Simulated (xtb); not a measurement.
Run report: ZrNH3OF2, geometry relaxation (part 1 of 2)

- system: ZrNH3OF2
- method: GFN2-xTB (xtb 6.7.1)

The geometry comes from this level: GFN2-xTB.

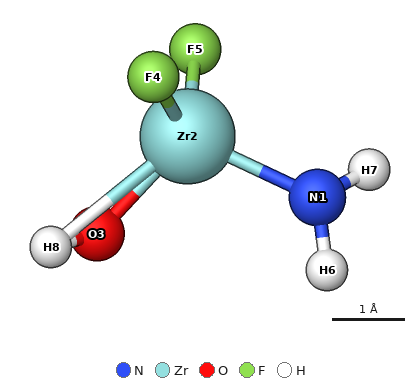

Figure 1. The structure as given in the input (ball-and-stick view, seen at a tilt; atoms are numbered from 1 in the order of the input). Sticks mark near contacts. Bond lengths as drawn: F–Zr 1.87 to 1.88 Å, H–N 1.03 Å, H–O 0.97 Å, H–Zr 2.52 Å, N–Zr 2.01 Å and O–Zr 1.87 Å.

The input (struc.xyz)
```
8
start
N     -0.61977     0.06649    -1.38379
Zr     0.16237     0.39279     0.44323
O      0.48392    -1.27076     1.23740
F      1.86862     1.16697     0.36105
F     -1.06994     1.50300     1.30988
H     -0.73648    -0.87445    -1.77538
H     -1.46706     0.59776    -1.62460
H      1.37833    -1.58180     1.43220
```

Hardware: 1 thread of Intel Xeon (Granite Rapids), 192 GiB of memory available, shared host.

Command:
```bash
xtb -o tight -u 0 -P 1 -- struc.xyz > struc.out
```

Log
```
* xtb version 6.7.1
   ID    Z sym.   atoms
    1    7 N      1
    2   40 Zr     2
    3    8 O      3
    4    9 F      4, 5
    5    1 H      6-8

           -------------------------------------------------
          |                Calculation Setup                |
           -------------------------------------------------

          program call               : xtb -o tight -u 0 -P 1 -- struc.xyz
          coordinate file            : struc.xyz
          omp threads                :                     1

           -------------------------------------------------
          |                 G F N 2 - x T B                 |
           -------------------------------------------------

      * Hamiltonian:
        H0-scaling (s, p, d)           1.850000    2.230000    2.230000
        zeta-weighting                 0.500000
      * Dispersion:
        s8                             2.700000
        a1                             0.520000
        a2                             5.000000
        s9                             5.000000
      * Repulsion:
        kExp                           1.500000    1.000000
        rExp                           1.000000
      * Coulomb:
        alpha                          2.000000
        third order                    shell-resolved
        anisotropic                    true
        a3                             3.000000
        a5                             4.000000
        cn-shift                       1.200000
        cn-exp                         4.000000
        max-rad                        5.000000

          ...................................................
          :                      SETUP                      :
          :.................................................:
          :  # basis functions                  29          :
          :  # atomic orbitals                  28          :
          :  # shells                           14          :
          :  # electrons                        32          :
          :  max. iterations                   250          :
          :  Hamiltonian                  GFN2-xTB          :
          :  restarted?                      false          :
          :  GBSA solvation                  false          :
          :  PC potential                    false          :
          :  electronic temp.          300.0000000     K    :
          :  accuracy                    1.0000000          :
          :  -> integral cutoff          0.2500000E+02      :
          :  -> integral neglect         0.1000000E-07      :
          :  -> SCF convergence          0.1000000E-05 Eh   :
          :  -> wf. convergence          0.1000000E-03 e    :
          :  Broyden damping             0.4000000          :
          :  net charge                          0          :
          :  unpaired electrons                  0          :
          ...................................................

 iter      E             dE          RMSdq      gap      omega  full diag
   1    -19.5269263 -0.195269E+02  0.137E+01    0.89       0.0  T
   2    -19.8635016 -0.336575E+00  0.766E+00    5.39       1.0  T
   3    -19.9034020 -0.399004E-01  0.398E+00    4.36       1.0  T
   4    -19.8887474  0.146546E-01  0.499E+00    1.99       1.0  T
   5    -19.9096306 -0.208831E-01  0.140E+00    3.74       1.0  T
   6    -19.9121492 -0.251859E-02  0.487E-01    3.40       1.0  T
   7    -19.9126263 -0.477105E-03  0.826E-02    3.22       1.0  T
   8    -19.9126479 -0.216095E-04  0.112E-02    3.18       3.2  T
   9    -19.9126479  0.114432E-07  0.932E-03    3.18       3.8  T
  10    -19.9126479 -0.459334E-07  0.268E-03    3.18      13.2  T
  11    -19.9126479  0.269328E-08  0.214E-03    3.18      16.5  T
  12    -19.9126479 -0.372204E-08  0.208E-04    3.18     170.0  T
  13    -19.9126479 -0.405578E-10  0.804E-05    3.18     439.9  T

   *** convergence criteria satisfied after 13 iterations ***

         #    Occupation            Energy/Eh            Energy/eV
      -------------------------------------------------------------
         1        2.0000           -0.8413357             -22.8939
       ...           ...                  ...                  ...
        10        2.0000           -0.4872810             -13.2596
        11        2.0000           -0.4857983             -13.2192
        12        2.0000           -0.4850436             -13.1987
        13        2.0000           -0.4606392             -12.5346
        14        2.0000           -0.4522197             -12.3055
        15        2.0000           -0.4385547             -11.9337
        16        2.0000           -0.3841237             -10.4525 (HOMO)
        17                         -0.2673512              -7.2750 (LUMO)
        18                         -0.2620352              -7.1303
        19                         -0.2268330              -6.1724
        20                         -0.2181427              -5.9360
        21                         -0.2055331              -5.5928
       ...                                ...                  ...
        28                          0.7307408              19.8845
      -------------------------------------------------------------
                  HL-Gap            0.1167725 Eh            3.1775 eV
             Fermi-level           -0.3257375 Eh           -8.8638 eV

 SCC (total)                   0 d,  0 h,  0 min,  0.003 sec
 SCC setup                      ...        0 min,  0.000 sec (  1.562%)
 Dispersion                     ...        0 min,  0.000 sec (  0.679%)
 classical contributions        ...        0 min,  0.000 sec (  0.261%)
 integral evaluation            ...        0 min,  0.001 sec ( 17.457%)
 iterations                     ...        0 min,  0.002 sec ( 51.345%)
 molecular gradient             ...        0 min,  0.001 sec ( 27.341%)
 printout                       ...        0 min,  0.000 sec (  1.162%)

         :::::::::::::::::::::::::::::::::::::::::::::::::::::
         ::                     SUMMARY                     ::
         :::::::::::::::::::::::::::::::::::::::::::::::::::::
         :: total energy             -19.821555678169 Eh    ::
         :: gradient norm              0.000719041160 Eh/a0 ::
         :: HOMO-LUMO gap              3.177541797933 eV    ::
         ::.................................................::
         :: SCC energy               -19.912643759867 Eh    ::
         :: -> isotropic ES            0.113033915854 Eh    ::
         :: -> anisotropic ES         -0.000097129851 Eh    ::
         :: -> anisotropic XC         -0.000597845924 Eh    ::
         :: -> dispersion             -0.002961137606 Eh    ::
         :: repulsion energy           0.091088081699 Eh    ::
         :: add. restraining           0.000000000000 Eh    ::
         :: total charge               0.000000000000 e     ::
         :::::::::::::::::::::::::::::::::::::::::::::::::::::

      -----------------------------------------------------------
     |                   =====================                   |
     |                        A N C O P T                        |
     |                   =====================                   |
     |               Approximate Normal Coordinate               |
     |                Rational Function Optimizer                |
      -----------------------------------------------------------
      -----------------------------------------------------------
     |                   =====================                   |
     |                        A N C O P T                        |
     |                   =====================                   |
     |               Approximate Normal Coordinate               |
     |                Rational Function Optimizer                |
      -----------------------------------------------------------

          ...................................................
          :                      SETUP                      :
          :.................................................:
          :   optimization level             tight          :
          :   max. optcycles                   200          :
          :   ANC micro-cycles                  20          :
          :   degrees of freedom                18          :
          :.................................................:
          :   RF solver                   davidson          :
          :   write xtbopt.log                true          :
          :   linear?                        false          :
          :   energy convergence         0.1000000E-05 Eh   :
          :   grad. convergence          0.8000000E-03 Eh/α :
          :   maxmium RF displ.          1.0000000          :
          :   Hlow (freq-cutoff)         0.1000000E-01      :
          :   Hmax (freq-cutoff)         5.0000000          :
          :   S6 in model hess.         20.0000000          :
          ...................................................

generating ANC from exact Hessian ...
Using Lindh-Hessian (1995)
 Shifting diagonal of input Hessian by    6.5148183453992686E-003
 Lowest  eigenvalues of input Hessian
    0.000000    0.000000    0.000000    0.000000    0.000000    0.000000
    0.010000    0.011257    0.013290    0.018065    0.019960    0.026173
    0.035172    0.041190    0.050233    0.094668    0.167210    0.270723
 Highest eigenvalues
    0.475708    0.692481    0.764267    1.067545    1.211919    1.314712

........................................................................
.............................. CYCLE    1 ..............................
........................................................................

 iter      E             dE          RMSdq      gap      omega  full diag
   1    -19.9126479 -0.199126E+02  0.262E-05    3.18       0.0  T
   2    -19.9126479 -0.111555E-11  0.153E-05    3.18    2307.8  T
   3    -19.9126479 -0.103029E-12  0.979E-06    3.18    3612.3  T
     SCC iter.                  ...        0 min,  0.001 sec
     gradient                   ...        0 min,  0.001 sec
 * total energy  :   -19.8215557 Eh     change       -0.7293721E-11 Eh
   gradient norm :     0.0007190 Eh/α   predicted     0.0000000E+00 (-100.00%)
   displ. norm   :     0.0153312 α      lambda       -0.2165644E-05
   maximum displ.:     0.0128098 α      in ANC's #2, #1, #3, ...

   *** GEOMETRY OPTIMIZATION CONVERGED AFTER 1 ITERATIONS ***

------------------------------------------------------------------------
 total energy gain   :        -0.0000000 Eh       -0.0000 kcal/mol
 total RMSD          :         0.0000000 a0        0.0000 Å
 total power (kW/mol):        -0.0000000 (step)   -0.0000 (real)
------------------------------------------------------------------------

 ANCopt (total)                0 d,  0 h,  0 min,  0.002 sec
 optimizer setup                ...        0 min,  0.000 sec (  1.704%)
 model hessian                  ...        0 min,  0.000 sec (  7.769%)
 ANC generation                 ...        0 min,  0.000 sec (  2.242%)
 coordinate transformation      ...        0 min,  0.000 sec (  0.507%)
 single point calculation       ...        0 min,  0.002 sec ( 82.037%)
 optimization log               ...        0 min,  0.000 sec (  1.696%)
 hessian update                 ...        0 min,  0.000 sec (  0.020%)
 rational function              ...        0 min,  0.000 sec (  2.404%)

================
 final structure:
================
8
 xtb: 6.7.1
N           -0.61977000000000        0.06649000000000       -1.38379000000000
Zr           0.16237000000000        0.39279000000000        0.44323000000000
O            0.48392000000000       -1.27076000000000        1.23740000000000
F            1.86862000000000        1.16697000000000        0.36105000000000
F           -1.06994000000000        1.50300000000000        1.30988000000000
H           -0.73648000000000       -0.87445000000000       -1.77538000000000
H           -1.46706000000000        0.59776000000000       -1.62460000000000
H            1.37833000000000       -1.58180000000000        1.43220000000000

 Bond Distances (Angstroems)
```

Cost: the xtb run behind this (8 atoms in its input) needed 0.03 s of wall time on one thread of Intel Xeon 6975P-C (Granite Rapids). The machine was shared, so the time is rough.
